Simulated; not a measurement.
```
Ti Ge Pd
1.0
     4.60540    0.00000    0.00000
     0.00000    4.60540    0.00000
     0.00000    0.00000    4.60540
Ti Ge Pd
1 1 3
Direct
  0.00000 0.00000 0.00000
  0.50000 0.50000 0.50000
  0.00000 0.50000 0.50000
  0.50000 0.00000 0.50000
  0.50000 0.50000 0.00000
```

Space group Pm-3m; a structure generated by program, which may or may not match a known phase; spin-polarised.

Computed with an electronic-structure code, DFT PBE, scalar-relativistic, plane waves, PAW.

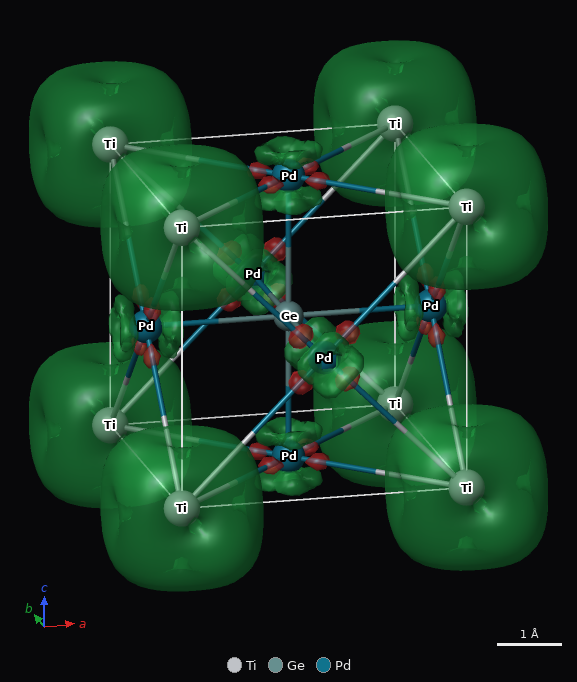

TiGePd3. Isosurfaces of the spin density at +0.03 (green) and −0.03 e/Å³ (red), seen at an oblique angle. Sticks mark near contacts.

Core electrons are frozen (PAW), and the valence fields are smoothed inside the atomic spheres.

> Describe the spin distribution.

The largest spin moments sit on Ti: +1.5 μB in one cell of 5 atoms: parallel main moments, as they must be, since the calculation's own cell holds one magnetic site. The cell of the calculation (5 atoms) carries 1.9 μB of net spin moment.

The PBE cell relaxation behind this (5 atoms in its input) took 4.7 min on one thread of Intel Xeon at 2.5 GHz (Skylake/Cascade Lake), with a peak memory of 0.6 GiB. The host was shared, so the time is rough. The program was a development build.
